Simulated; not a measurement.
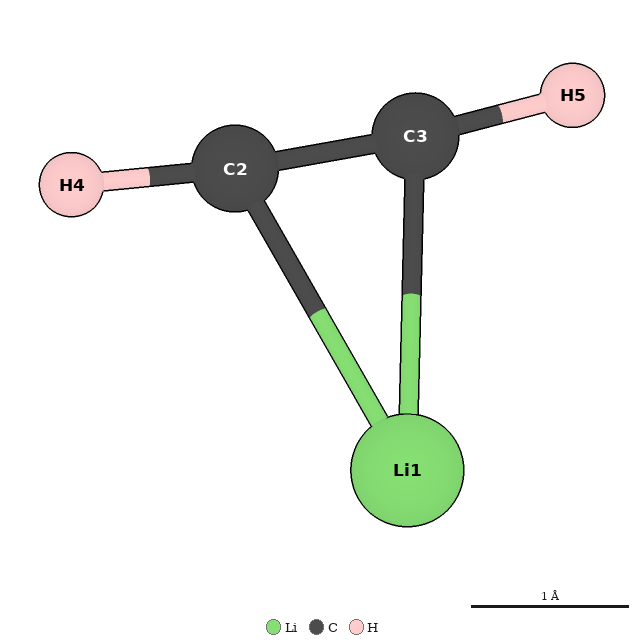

Numbered structure. State: charge +1, singlet. The geometry was computed by an optimisation with PBE0-D4/def2-TZVP. No frequency run is at hand to confirm it as a minimum.

Give the bond lengths.

```csv
bond,length (Å)
Li1–C2,2.276
Li1–C3,2.276
C2–C3,1.203
C2–H4,1.072
C3–H5,1.072
```

Run time: the PBE0-D4/def2-TZVP run behind this (5 atoms in its input) took 5.5 s on 2 threads of Arm Neoverse V1. The host was shared with other jobs. The program was a development build.
